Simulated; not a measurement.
Input file:

```
crystal:
  periodic: [false, false, false]
  atoms:
    - { symbol: C, position_ang: [0.6443, -0.6759, 1.1507] }
    - { symbol: S, position_ang: [0.3683, 1.0486, 0.4908] }
    - { symbol: Sb, position_ang: [-0.1525, 0.2711, -1.7988] }
    - { symbol: F, position_ang: [-1.895, -0.2619, -1.2651] }
    - { symbol: Cl, position_ang: [-0.8675, 2.4488, -2.4617] }
    - { symbol: H, position_ang: [1.4227, -1.1206, 0.5971] }
    - { symbol: H, position_ang: [0.8755, -0.5734, 2.2214] }
    - { symbol: H, position_ang: [-0.3037, -1.1938, 1.0097] }
basis:
  gaussian: { orbitals: def2-SVP }
hamiltonian:
  xc: blyp
  dispersion: d4
relax:
  f_tol: 0.015
  max_steps: 40
output:
  orbitals: {}
```

Command:

```sh
dft run input.yaml --threads 2 --pin off --max-ram 3072MiB --backend cpu --events-out ev --progress --plain --runs-dir out
```

The fields are those of the run's last geometry, not of the input's.

Core potentials replace the inner electrons of Sb.

Level of theory: RKS BLYP-D4/def2-SVP.

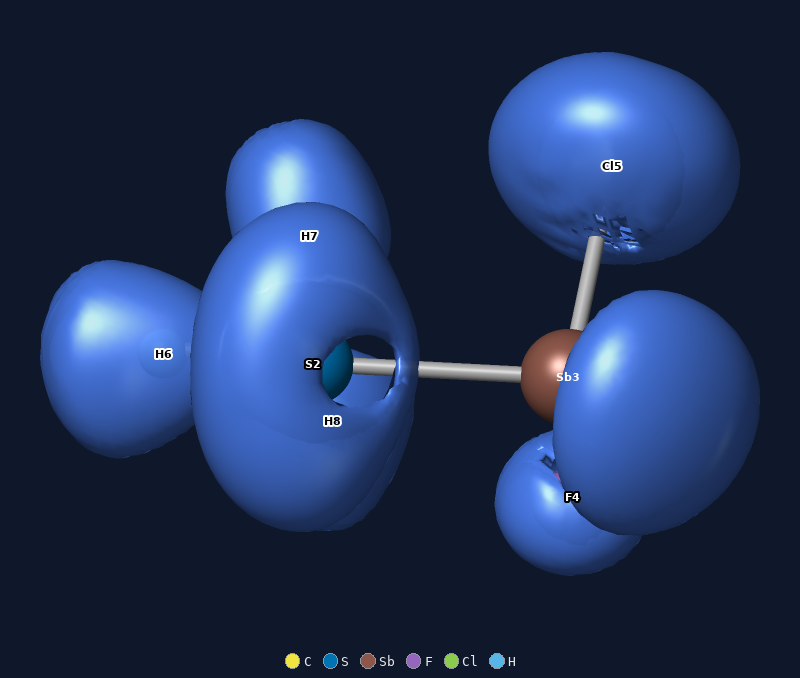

CH$_{3}$ClFSSb (SMILES C[S][Sb]([F])[Cl]). Isosurface of the electron localisation function at 0.8 (blue), seen at a tilt. Only the valence region is drawn (cores and ρ < 0.01 e/Å³ removed).

> Identify the bonds, lone pairs and shells in this picture.

The ELF exceeds this value in one region between bonded C–S atoms (shared pairs), three regions around hydrogen nuclei, one lobe on Sb, pointing away from the bonds (lone pairs), one region wrapped around Cl (its valence shell), one region wrapped around F (its valence shell) and one region wrapped around S (its valence shell).

Values along some short contacts:
C–S (1.86 Å): the ELF peaks at about 0.90 between the atoms: localised, covalent bonding. Sb–F (1.98 Å): the ELF peaks at about 0.80 in the valence shell of F, 0.5 Å from its nucleus, and drops to about 0.15 between the two atoms.

The BLYP-D4/def2-SVP relaxation behind this (8 atoms in its input) took 31 s on 2 threads of AMD EPYC 9R45 (Zen 5), with a peak memory of 0.2 GiB. The host was shared with other jobs. The program was a development build.
